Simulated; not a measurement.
# Geometry relaxation of SnO2 (part 1 of 2)

The run: geometry relaxation of SnO2 (P4₂/mnm, 6 atoms in the cell). Method and program: DFT, PBE, PAW with the program's default frozen-core files, scalar-relativistic, no spin polarisation.

The structure was built on a prototype by a generator; it need not be a known phase. It belongs to a series of runs on one base structure; here: cell relaxed at zero pressure. Figures and captions count atoms from 1; the log counts them from 0 in places.

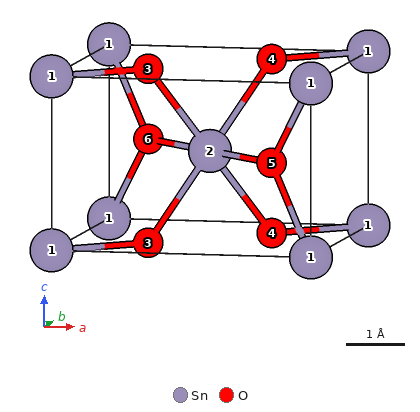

**Figure 1.** The input geometry (ball-and-stick view of the cell of the calculation, seen slightly off an axis; atoms are numbered from 1 in the order of the input). An atom can appear more than once, as a periodic image.

## Input
```yaml
crystal:
  lattice:
    - [4.5821571838, 0.0, 0.0]
    - [0.0, 4.5821571838, 0.0]
    - [0.0, 0.0, 3.0242237413]
  atoms:
    - { symbol: Sn, position: [0.0, 0.0, 0.0] }
    - { symbol: Sn, position: [0.5, 0.5, 0.5] }
    - { symbol: O, position: [0.305, 0.305, 0.0] }
    - { symbol: O, position: [0.695, 0.695, 0.0] }
    - { symbol: O, position: [0.805, 0.195, 0.5] }
    - { symbol: O, position: [0.195, 0.805, 0.5] }
kpoints:
  mp_grid: { grid: [7, 7, 11] }
scf:
  occupations: { method: fermi_dirac, width: 0.05 }
hamiltonian:
  xc: pbe
  pseudopotentials: { kind: paw }
output:
  forces: true
  stress: true
relax:
  f_tol: 0.005
  max_steps: 40
  cell: {}
```

Machine: 2 threads of Intel Xeon @ 2.50GHz (Skylake/Cascade Lake), 189 GiB of memory available, shared host.

Run as:
```bash
dft run input.yaml --threads 2 --pin off --max-ram 5120MiB --backend cpu --events-out ev --progress --plain --runs-dir out
```

## The program's output
```
Engine: dft, x86_64-unknown-linux-gnu
Pseudopotentials: kind: paw
Pseudopotential: Sn, paw, valence charge 14, recommended cutoff 420 eV (normal), Sn.paw
Pseudopotential: O, paw, valence charge 6, recommended cutoff 420 eV (normal), O.paw
Functional definition: PBE
  parameter kappa = 0.804
  parameter beta = 0.06672455060314922
  exchange = pbe_x(kappa = kappa, mu = beta*pi^2/3)
  correlation = pbe_c(beta = beta)
Crystal: 6 atoms, lattice volume = 63.497 Å³
Basis set: ecut = 420 eV, 1227 PW (Γ), exchange–correlation on 64×64×48 points (8 copies of the dense FFT grid, shifted against one another)
Bands: 32, of which v1, the nominal top of the filled ones, is band 26 counted from 1 (25 counted from 0)
Symmetry: 16 space group operations
Space group: P42/mnm (ITA 136), of the structure as read, at distance tolerance 4.0e-5 Å
k-points: 60 of 539
Non-local potential: Sn, projectors of the file, l = 0: 2, l = 1: 2, l = 2: 2, l = 3: 2
Non-local potential: O, projectors of the file, l = 0: 2, l = 1: 2, l = 2: 1
PAW form: soft (Blöchl's): semilocal exchange-correlation on the pseudo side does not see the compensation charge
PAW one-centre angular grid: Sn, 590 points (default); XC on 64 Gauss nodes
PAW one-centre angular grid: O, 110 points (default); XC on 64 Gauss nodes
Initial density: superposition of atomic densities (neutral atoms: chi_scale 0, normalization atom), corrected by the library's trained network
Initial wavefunctions: pseudopotential atomic-orbital guess
Functional: x = pbe(κ = 0.804, μ = 0.2195149727645171), c = pbe(β = 0.06672455060314922)
SCF iter   1: F=—  HF=-14316.424236 eV  |F-HF|=—  |Δ(HF+E_count)|=         —  Δρ=1.53e-3  dr2=4.92e-4  ethr=1.77e-3  ⟨swp⟩=6.0  Hψ=8446  notcnv=0  defer=8
preconditioner: auto → Resta (q_TF=auto, 2.639 Å⁻¹)  ε∞=3.6  [insulator: Δε(μ)=2.771 eV  Ē_g=21.010 eV  σ=0.050 eV  W_gap=1.00  n_scr=18 (ndim 8)  ℏωp=33.6 eV  f_vac=0.009  D(μ)=0.00/eV (n_scr^D=0)  ε∞_Penn≈3.6]
SCF iter   2: F=—  HF=-14316.426083 eV  |F-HF|=—  |Δ(HF+E_count)|=   1.85e-3  Δρ=9.01e-4  dr2=1.57e-4  ethr=9.45e-7  ⟨swp⟩=2.0  Hψ=3928  notcnv=0  defer=18
SCF iter   3: F=—  HF=-14316.426411 eV  |F-HF|=—  |Δ(HF+E_count)|=   3.28e-4  Δρ=2.25e-4  dr2=2.42e-5  ethr=3.03e-7  ⟨swp⟩=2.4  Hψ=2878  notcnv=0  defer=18
SCF iter   4: F=—  HF=-14316.426436 eV  |F-HF|=—  |Δ(HF+E_count)|=   2.54e-5  Δρ=6.69e-5  dr2=2.10e-6  ethr=4.66e-8  ⟨swp⟩=2.0  Hψ=2558  notcnv=0  defer=18
SCF iter   5: F=—  HF=-14316.426437 eV  |F-HF|=—  |Δ(HF+E_count)|=   9.23e-7  Δρ=2.85e-5  dr2=4.43e-7  ethr=4.04e-9  ⟨swp⟩=2.6  Hψ=3462  notcnv=0  defer=18
SCF iter   6: F=-14316.426437 eV  HF=-14316.426437 eV  |F-HF|=5.62e-9  |Δ(HF+E_count)|=   3.46e-7  Δρ=6.29e-6  dr2=1.87e-8  ethr=1.92e-10  ⟨swp⟩=5.2  Hψ=7331  notcnv=0
SCF 1 converged in 6 iterations: F = -14316.426437 eV  dr2 = 1.87e-8
  greatest PAW one-centre occupation: 0.997 electrons in one spin orbital (limit 2), on the Sn atom at site 1 (counted from 0), in its partial waves of l = 2
relax step   1: F+E_penalty+E_count = -14316.42643738 eV  Δ(F+E_penalty+E_count) = +0.000e0 eV  max|allowed force component| = 4.318e-1 eV/Å  Δτ_max = 0.0000 Å  P = +47.983 GPa  Ω = 63.497 Å³  (6 SCF iters, dr2 threshold 1.00e-7 eV, accepted)
Crystal: 6 atoms, lattice volume = 71.295 Å³
Basis set: ecut = 420 eV, 1411 PW (Γ), exchange–correlation on 64×64×48 points (8 copies of the dense FFT grid, shifted against one another)
Initial density: handed on by an earlier stage of this run
Initial wavefunctions: those handed on with the density
iter 1 solved again at ethr=7.99e-4 eV; its pass at ethr=3.10e-3 eV (dr2=4.15e-1 eV) is discarded
SCF iter   1: F=—  HF=-14317.869131 eV  |F-HF|=—  |Δ(HF+E_count)|=         —  Δρ=2.68e-2  dr2=4.17e-1  ethr=7.99e-4  ⟨swp⟩=1.3  Hψ=11422  notcnv=0
preconditioner: auto → Resta (q_TF=auto, 2.589 Å⁻¹)  ε∞=3.6  [insulator: Δε(μ)=1.212 eV  Ē_g=19.696 eV  σ=0.050 eV  W_gap=1.00  n_scr=18 (ndim 8)  ℏωp=31.7 eV  f_vac=0.050  D(μ)=0.00/eV (n_scr^D=0)  ε∞_Penn≈3.6]
SCF iter   2: F=—  HF=-14317.751196 eV  |F-HF|=—  |Δ(HF+E_count)|=   1.18e-1  Δρ=6.73e-3  dr2=2.90e-2  ethr=7.99e-4  ⟨swp⟩=2.0  Hψ=2985  notcnv=0
SCF iter   3: F=—  HF=-14317.748688 eV  |F-HF|=—  |Δ(HF+E_count)|=   2.51e-3  Δρ=3.34e-3  dr2=8.50e-3  ethr=5.58e-5  ⟨swp⟩=2.6  Hψ=3505  notcnv=0
SCF iter   4: F=—  HF=-14317.749118 eV  |F-HF|=—  |Δ(HF+E_count)|=   4.30e-4  Δρ=6.79e-4  dr2=4.80e-4  ethr=1.63e-5  ⟨swp⟩=2.4  Hψ=3393  notcnv=0
SCF iter   5: F=—  HF=-14317.749317 eV  |F-HF|=—  |Δ(HF+E_count)|=   2.00e-4  Δρ=2.11e-4  dr2=2.37e-5  ethr=9.23e-7  ⟨swp⟩=2.3  Hψ=3160  notcnv=0
SCF iter   6: F=-14317.749353 eV  HF=-14317.749352 eV  |F-HF|=7.54e-7  |Δ(HF+E_count)|=   3.50e-5  Δρ=2.83e-5  dr2=5.29e-7  ethr=1.15e-9  ⟨swp⟩=4.0  Hψ=8537  notcnv=0
SCF 2 converged in 6 iterations: F = -14317.749353 eV  dr2 = 5.29e-7
  greatest PAW one-centre occupation: 0.996 electrons in one spin orbital (limit 2), on the Sn atom at site 1 (counted from 0), in its partial waves of l = 2
relax step   2: F+E_penalty+E_count = -14317.74935321 eV  Δ(F+E_penalty+E_count) = -1.323e0 eV  max|allowed force component| = 8.682e-2 eV/Å  Δτ_max = 0.0061 Å  P = +10.447 GPa  Ω = 71.295 Å³  energy of the carried Pulay correction = -4.387e-2 eV  (6 SCF iters, dr2 threshold 6.00e-7 eV, accepted)
Crystal: 6 atoms, lattice volume = 73.821 Å³
Basis set: ecut = 420 eV, 1439 PW (Γ), exchange–correlation on 64×64×48 points (8 copies of the dense FFT grid, shifted against one another)
iter 1 solved again at ethr=5.93e-5 eV; its pass at ethr=3.10e-3 eV (dr2=3.08e-2 eV) is discarded
SCF iter   1: F=—  HF=-14317.843696 eV  |F-HF|=—  |Δ(HF+E_count)|=         —  Δρ=7.09e-3  dr2=3.02e-2  ethr=5.93e-5  ⟨swp⟩=1.3  Hψ=9938  notcnv=0
preconditioner: auto → Resta (q_TF=auto, 2.574 Å⁻¹)  ε∞=3.6  [insulator: Δε(μ)=0.880 eV  Ē_g=19.433 eV  σ=0.050 eV  W_gap=1.00  n_scr=18 (ndim 8)  ℏωp=31.2 eV  f_vac=0.040  D(μ)=0.00/eV (n_scr^D=0)  ε∞_Penn≈3.6]
SCF iter   2: F=—  HF=-14317.835215 eV  |F-HF|=—  |Δ(HF+E_count)|=   8.48e-3  Δρ=1.87e-3  dr2=2.16e-3  ethr=5.80e-5  ⟨swp⟩=2.0  Hψ=2977  notcnv=0
SCF iter   3: F=—  HF=-14317.834994 eV  |F-HF|=—  |Δ(HF+E_count)|=   2.21e-4  Δρ=9.30e-4  dr2=6.71e-4  ethr=4.15e-6  ⟨swp⟩=2.0  Hψ=2876  notcnv=0
SCF iter   4: F=—  HF=-14317.835017 eV  |F-HF|=—  |Δ(HF+E_count)|=   2.37e-5  Δρ=1.70e-4  dr2=2.89e-5  ethr=1.29e-6  ⟨swp⟩=2.6  Hψ=3540  notcnv=0
SCF iter   5: F=—  HF=-14317.835024 eV  |F-HF|=—  |Δ(HF+E_count)|=   6.28e-6  Δρ=5.15e-5  dr2=1.58e-6  ethr=5.55e-8  ⟨swp⟩=2.7  Hψ=3231  notcnv=0
SCF iter   6: F=-14317.835026 eV  HF=-14317.835026 eV  |F-HF|=5.20e-8  |Δ(HF+E_count)|=   2.30e-6  Δρ=7.01e-6  dr2=3.24e-8  ethr=1.15e-9  ⟨swp⟩=4.9  Hψ=6502  notcnv=0
SCF 3 converged in 6 iterations: F = -14317.835026 eV  dr2 = 3.24e-8
  greatest PAW one-centre occupation: 0.996 electrons in one spin orbital (limit 2), on the Sn atom at site 0 (counted from 0), in its partial waves of l = 2
relax step   3: F+E_penalty+E_count = -14317.83502599 eV  Δ(F+E_penalty+E_count) = -8.567e-2 eV  max|allowed force component| = 1.818e-2 eV/Å  Δτ_max = 0.0020 Å  P = +2.122 GPa  Ω = 73.821 Å³  energy of the carried Pulay correction = -5.702e-2 eV  (6 SCF iters, dr2 threshold 6.00e-7 eV, accepted)
Crystal: 6 atoms, lattice volume = 74.563 Å³
Basis set: ecut = 420 eV, 1463 PW (Γ), exchange–correlation on 64×64×48 points (8 copies of the dense FFT grid, shifted against one another)
iter 1 solved again at ethr=4.34e-6 eV; its pass at ethr=3.10e-3 eV (dr2=2.25e-3 eV) is discarded
SCF iter   1: F=—  HF=-14317.836714 eV  |F-HF|=—  |Δ(HF+E_count)|=         —  Δρ=1.99e-3  dr2=2.40e-3  ethr=4.34e-6  ⟨swp⟩=2.0  Hψ=9723  notcnv=0
preconditioner: auto → Resta (q_TF=auto, 2.569 Å⁻¹)  ε∞=3.6  [insulator: Δε(μ)=0.787 eV  Ē_g=19.357 eV  σ=0.050 eV  W_gap=1.00  n_scr=18 (ndim 8)  ℏωp=31.0 eV  f_vac=0.036  D(μ)=0.00/eV (n_scr^D=0)  ε∞_Penn≈3.6]
SCF iter   2: F=—  HF=-14317.836051 eV  |F-HF|=—  |Δ(HF+E_count)|=   6.63e-4  Δρ=5.25e-4  dr2=1.68e-4  ethr=4.34e-6  ⟨swp⟩=2.0  Hψ=2635  notcnv=0
SCF iter   3: F=—  HF=-14317.836033 eV  |F-HF|=—  |Δ(HF+E_count)|=   1.77e-5  Δρ=2.60e-4  dr2=5.03e-5  ethr=3.23e-7  ⟨swp⟩=2.8  Hψ=3041  notcnv=0
SCF iter   4: F=—  HF=-14317.836036 eV  |F-HF|=—  |Δ(HF+E_count)|=   3.10e-6  Δρ=5.00e-5  dr2=2.79e-6  ethr=9.67e-8  ⟨swp⟩=2.2  Hψ=3252  notcnv=0
SCF iter   5: F=-14317.836038 eV  HF=-14317.836038 eV  |F-HF|=1.96e-7  |Δ(HF+E_count)|=   1.28e-6  Δρ=1.68e-5  dr2=1.62e-7  ethr=1.15e-9  ⟨swp⟩=5.0  Hψ=6975  notcnv=0
SCF 4 converged in 5 iterations: F = -14317.836038 eV  dr2 = 1.62e-7
relax step   4: F+E_penalty+E_count = -14317.83603787 eV  Δ(F+E_penalty+E_count) = -1.012e-3 eV  max|allowed force component| = 2.289e-3 eV/Å  Δτ_max = 0.0007 Å  P = -0.076 GPa  Ω = 74.563 Å³  energy of the carried Pulay correction = -6.079e-2 eV  (5 SCF iters, dr2 threshold 6.00e-7 eV, accepted)
Crystal: 6 atoms, lattice volume = 74.543 Å³
iter 1 solved again at ethr=8.28e-9 eV; its pass at ethr=3.10e-3 eV (dr2=4.30e-6 eV) is discarded
SCF iter   1: F=—  HF=-14317.836153 eV  |F-HF|=—  |Δ(HF+E_count)|=         —  Δρ=1.13e-4  dr2=4.51e-6  ethr=8.28e-9  ⟨swp⟩=3.1  Hψ=9925  notcnv=0
preconditioner: auto → Resta (q_TF=auto, 2.569 Å⁻¹)  ε∞=3.6  [insulator: Δε(μ)=0.799 eV  Ē_g=19.370 eV  σ=0.050 eV  W_gap=1.00  n_scr=18 (ndim 8)  ℏωp=31.0 eV  f_vac=0.034  D(μ)=0.00/eV (n_scr^D=0)  ε∞_Penn≈3.6]
SCF iter   2: F=—  HF=-14317.836149 eV  |F-HF|=—  |Δ(HF+E_count)|=   4.09e-6  Δρ=5.13e-5  dr2=8.51e-7  ethr=8.28e-9  ⟨swp⟩=2.0  Hψ=2589  notcnv=0
SCF iter   3: F=—  HF=-14317.836149 eV  |F-HF|=—  |Δ(HF+E_count)|=   1.24e-8  Δρ=1.86e-5  dr2=1.65e-7  ethr=1.64e-9  ⟨swp⟩=2.0  Hψ=3101  notcnv=0
SCF iter   4: F=-14317.836149 eV  HF=-14317.836149 eV  |F-HF|=3.42e-9  |Δ(HF+E_count)|=   1.85e-8  Δρ=3.50e-6  dr2=6.03e-9  ethr=9.55e-11  ⟨swp⟩=5.0  Hψ=6668  notcnv=0
SCF 5 converged in 4 iterations: F = -14317.836149 eV  dr2 = 6.03e-9
relax step   5: F+E_penalty+E_count = -14317.83614902 eV  Δ(F+E_penalty+E_count) = -1.111e-4 eV  max|allowed force component| = 3.154e-3 eV/Å  Δτ_max = 0.0005 Å  P = -0.008 GPa  Ω = 74.543 Å³  energy of the carried Pulay correction = -6.069e-2 eV  (4 SCF iters, dr2 threshold 4.96e-8 eV, accepted)
Basis set: ecut = 420 eV, 1463 PW (Γ), exchange–correlation on 72×72×48 points (8 copies of the dense FFT grid, shifted against one another)
Initial wavefunctions: pseudopotential atomic-orbital guess (no wavefunctions were taken with the density)
iter 1 solved again at ethr=1.19e-6 eV; its pass at ethr=3.10e-3 eV (dr2=6.20e-4 eV) is discarded
SCF iter   1: F=—  HF=-14317.962129 eV  |F-HF|=—  |Δ(HF+E_count)|=         —  Δρ=2.27e-3  dr2=6.34e-4  ethr=1.19e-6  ⟨swp⟩=2.8  Hψ=12481  notcnv=0
preconditioner: auto → Resta (q_TF=auto, 2.569 Å⁻¹)  ε∞=3.6  [insulator: Δε(μ)=0.804 eV  Ē_g=19.368 eV  σ=0.050 eV  W_gap=1.00  n_scr=18 (ndim 8)  ℏωp=31.0 eV  f_vac=0.034  D(μ)=0.00/eV (n_scr^D=0)  ε∞_Penn≈3.6]
SCF iter   2: F=—  HF=-14317.962929 eV  |F-HF|=—  |Δ(HF+E_count)|=   8.01e-4  Δρ=1.05e-3  dr2=1.48e-4  ethr=1.19e-6  ⟨swp⟩=2.2  Hψ=2818  notcnv=0
SCF iter   3: F=—  HF=-14317.963232 eV  |F-HF|=—  |Δ(HF+E_count)|=   3.02e-4  Δρ=4.22e-4  dr2=1.73e-5  ethr=2.85e-7  ⟨swp⟩=2.5  Hψ=2835  notcnv=0
SCF iter   4: F=—  HF=-14317.963246 eV  |F-HF|=—  |Δ(HF+E_count)|=   1.49e-5  Δρ=1.67e-5  dr2=7.97e-8  ethr=3.32e-8  ⟨swp⟩=2.0  Hψ=2880  notcnv=0
SCF iter   5: F=—  HF=-14317.963247 eV  |F-HF|=—  |Δ(HF+E_count)|=   2.69e-7  Δρ=3.85e-6  dr2=6.02e-9  ethr=1.53e-10  ⟨swp⟩=2.0  Hψ=3268  notcnv=0
SCF iter   6: F=—  HF=-14317.963247 eV  |F-HF|=—  |Δ(HF+E_count)|=   5.46e-9  Δρ=6.65e-7  dr2=1.99e-10  ethr=1.16e-11  ⟨swp⟩=2.5  Hψ=3328  notcnv=0
SCF iter   7: F=-14317.963247 eV  HF=-14317.963247 eV  |F-HF|=3.64e-12  |Δ(HF+E_count)|=  1.80e-10  Δρ=1.20e-7  dr2=1.03e-11  ethr=1.00e-12  ⟨swp⟩=5.0  Hψ=6869  notcnv=0
SCF 6 converged in 7 iterations: F = -14317.963247 eV  dr2 = 1.03e-11
relax step   6: F+E_penalty+E_count = -14317.96324673 eV  Δ(F+E_penalty+E_count) = -1.271e-1 eV  max|allowed force component| = 6.577e-4 eV/Å  Δτ_max = 0.0000 Å  P = +2.193 GPa  Ω = 74.543 Å³  stress off target by 2.45e0 GPa  SCF on the basis re-selected at this cell (its energy is not comparable with the rows above)  (7 SCF iters)
basis re-selected at this cell: Δ(F+E_penalty+E_count) = -1.271e-1 eV, ΔP = +2.201 GPa vs the last step (what re-selecting the basis moved, of the pressure what is left beyond the Pulay correction that the steps carried, after the strain that the cell walked since its last selection, with what the two solves' SCF thresholds leave and, on support functions, any second-order correction that the steps lacked; it is no measure of the basis error at this ecutwfc). The dense FFT grid was sized anew with the basis: this SCF ran on 36×36×24 points, the steps before it on 32×32×24, so part of this shift can come from that change (see relax.cell in the input reference). This SCF's stress stands 2.45e0 GPa from its target on what of the cell is left free (relax.cell.stress_tol is 5.00e-2 GPa) and its largest allowed force component is 6.58e-4 eV/Å (relax.f_tol is 5.00e-3 eV/Å): not within both, so this SCF does not close the relaxation
Crystal: 6 atoms, lattice volume = 75.345 Å³
Basis set: ecut = 420 eV, 1479 PW (Γ), exchange–correlation on 72×72×48 points (8 copies of the dense FFT grid, shifted against one another)
iter 1 solved again at ethr=4.66e-6 eV; its pass at ethr=3.10e-3 eV (dr2=2.42e-3 eV) is discarded
SCF iter   1: F=—  HF=-14317.965732 eV  |F-HF|=—  |Δ(HF+E_count)|=         —  Δρ=1.97e-3  dr2=2.41e-3  ethr=4.66e-6  ⟨swp⟩=2.0  Hψ=9673  notcnv=0
preconditioner: auto → Resta (q_TF=auto, 2.565 Å⁻¹)  ε∞=3.6  [insulator: Δε(μ)=0.685 eV  Ē_g=19.262 eV  σ=0.050 eV  W_gap=1.00  n_scr=18 (ndim 8)  ℏωp=30.8 eV  f_vac=0.038  D(μ)=0.00/eV (n_scr^D=0)  ε∞_Penn≈3.6]
SCF iter   2: F=—  HF=-14317.965081 eV  |F-HF|=—  |Δ(HF+E_count)|=   6.51e-4  Δρ=5.66e-4  dr2=1.87e-4  ethr=4.64e-6  ⟨swp⟩=2.0  Hψ=2618  notcnv=0
SCF iter   3: F=—  HF=-14317.965018 eV  |F-HF|=—  |Δ(HF+E_count)|=   6.30e-5  Δρ=2.74e-4  dr2=5.39e-5  ethr=3.60e-7  ⟨swp⟩=2.2  Hψ=2630  notcnv=0
SCF iter   4: F=—  HF=-14317.965023 eV  |F-HF|=—  |Δ(HF+E_count)|=   4.37e-6  Δρ=5.46e-5  dr2=3.21e-6  ethr=1.04e-7  ⟨swp⟩=2.3  Hψ=3020  notcnv=0
SCF iter   5: F=-14317.965024 eV  HF=-14317.965024 eV  |F-HF|=2.52e-7  |Δ(HF+E_count)|=   1.68e-6  Δρ=1.83e-5  dr2=1.95e-7  ethr=1.15e-9  ⟨swp⟩=5.0  Hψ=6980  notcnv=0
SCF 7 converged in 5 iterations: F = -14317.965024 eV  dr2 = 1.95e-7
relax step   7: F+E_penalty+E_count = -14317.96502449 eV  Δ(F+E_penalty+E_count) = -1.778e-3 eV  max|allowed force component| = 1.953e-3 eV/Å  Δτ_max = 0.0016 Å  P = +0.234 GPa  Ω = 75.345 Å³  energy of the carried Pulay correction = -4.223e-3 eV  (5 SCF iters, dr2 threshold 6.00e-7 eV, accepted)
Crystal: 6 atoms, lattice volume = 75.455 Å³
Basis set: ecut = 420 eV, 1495 PW (Γ), exchange–correlation on 72×72×48 points (8 copies of the dense FFT grid, shifted against one another)
iter 1 solved again at ethr=8.19e-8 eV; its pass at ethr=3.10e-3 eV (dr2=4.26e-5 eV) is discarded
SCF iter   1: F=—  HF=-14317.964559 eV  |F-HF|=—  |Δ(HF+E_count)|=         —  Δρ=2.71e-4  dr2=4.32e-5  ethr=8.19e-8  ⟨swp⟩=2.0  Hψ=9389  notcnv=0
preconditioner: auto → Resta (q_TF=auto, 2.564 Å⁻¹)  ε∞=3.6  [insulator: Δε(μ)=0.680 eV  Ē_g=19.257 eV  σ=0.050 eV  W_gap=1.00  n_scr=18 (ndim 8)  ℏωp=30.8 eV  f_vac=0.035  D(μ)=0.00/eV (n_scr^D=0)  ε∞_Penn≈3.6]
SCF iter   2: F=—  HF=-14317.964495 eV  |F-HF|=—  |Δ(HF+E_count)|=   6.39e-5  Δρ=9.66e-5  dr2=4.75e-6  ethr=8.19e-8  ⟨swp⟩=2.0  Hψ=2607  notcnv=0
SCF iter   3: F=—  HF=-14317.964495 eV  |F-HF|=—  |Δ(HF+E_count)|=   1.01e-7  Δρ=4.53e-5  dr2=1.28e-6  ethr=9.14e-9  ⟨swp⟩=2.0  Hψ=3253  notcnv=0
SCF iter   4: F=-14317.964495 eV  HF=-14317.964495 eV  |F-HF|=3.82e-8  |Δ(HF+E_count)|=   2.98e-7  Δρ=7.77e-6  dr2=5.70e-8  ethr=2.87e-10  ⟨swp⟩=3.4  Hψ=7615  notcnv=0
SCF 8 converged in 4 iterations: F = -14317.964495 eV  dr2 = 5.70e-8
```

Run time: the run behind this (6 atoms in its input) took 64 s of wall time on 2 threads of Intel Xeon at 2.5 GHz (Skylake/Cascade Lake). The machine was shared, and the program was a development build.
